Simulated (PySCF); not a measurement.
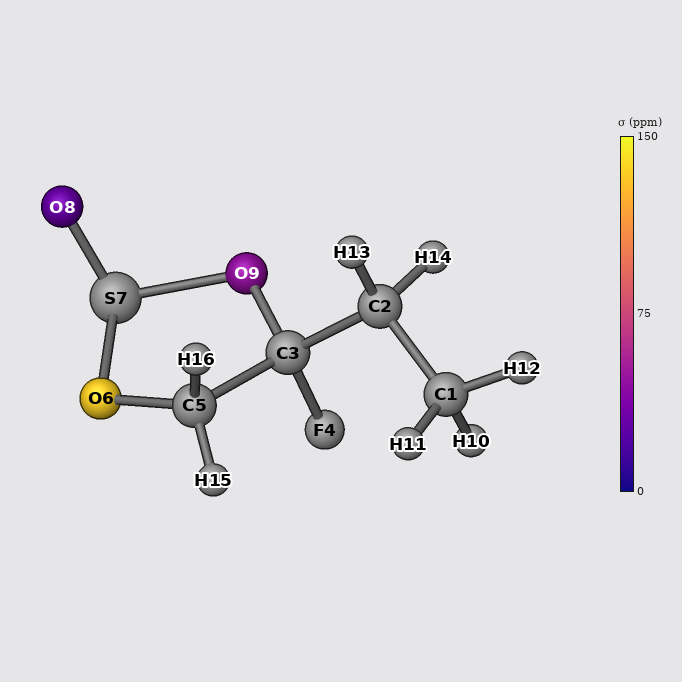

Atoms are coloured by their isotropic NMR shieldings (O only, the others grey). Geometry: a frame of a GFN2-xTB molecular-dynamics simulation, not a minimum. Properties computed with GIAO PBE0/pcSseg-1 NMR shielding, non-relativistic, gas phase (PySCF 2.14.0).

List the isotropic NMR shieldings of the O atoms.

```tsv
atom	σ (ppm)
O6	135.7
O8	29.8
O9	47.2
```

The PBE0/pcSseg-1 NMR shielding run behind this (16 atoms in its input) took 76 s of wall time on one thread (processor not recorded).
